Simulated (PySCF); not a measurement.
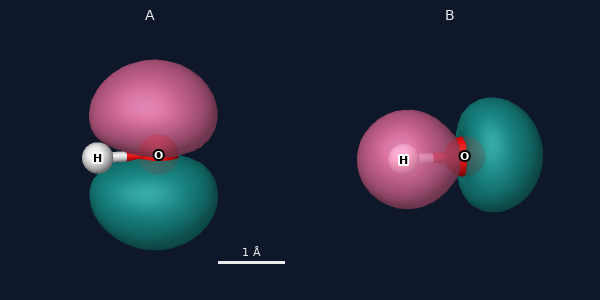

The picture shows: OH (charge −1). Two frontier orbitals, each drawn at the value that holds 80 % of its norm (teal and pink are the two phases), in no order; of a degenerate pair one member is drawn.

Method: PBE0/def2-TZVPPD, non-relativistic Hamiltonian with scalar-relativistic core potentials where named, at a bond length of 0.962 Å in PySCF.

Label each orbital by symmetry, say whether it is occupied, and order them by energy.

Orbital B: σ, occupied, −2.99 eV; mainly on O (75 %).
Orbital A: π, occupied, 0.78 eV; mainly on O (95 %).
